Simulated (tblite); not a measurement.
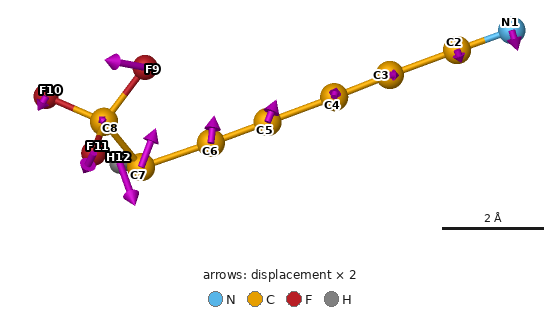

This is a relaxation of C7HF3N (multiplicity 2). The starting structure is drawn; purple arrows show the displacements, magnified 2 times. The two geometries are superimposed by the best rigid fit.

A ball-and-stick model, seen from a free direction.

Level of theory: GFN2-xTB geometry optimisation, gas phase in tblite. 

Q: Describe the change and its energy.

A: Over 83 geometry steps the energy falls by 1.418 eV. The largest move after the best rigid fit is that of H12, 0.55 Å. Largest moves by element: H 0.55 Å, F 0.53 Å, C 0.42 Å, N 0.22 Å. Near-neighbour distances that change, for instance: C6–C7 1.473 → 1.331 Å, C4–C5 1.421 → 1.317 Å, C2–C3 1.432 → 1.345 Å, C8–F9 1.378 → 1.337 Å. Among the angles between lasting bonds that change: C6–C7–C8 106.2° → 122.0°, C6–C7–H12 108.4° → 122.3°, C7–C8–F9 106.7° → 113.4°.

Timing: the GFN2-xTB geometry optimisation behind this (12 atoms in its input) took 0.54 s of wall time on one thread of Arm Neoverse V1, with a peak memory of 0.18 GiB. The host was shared, so the time is rough.
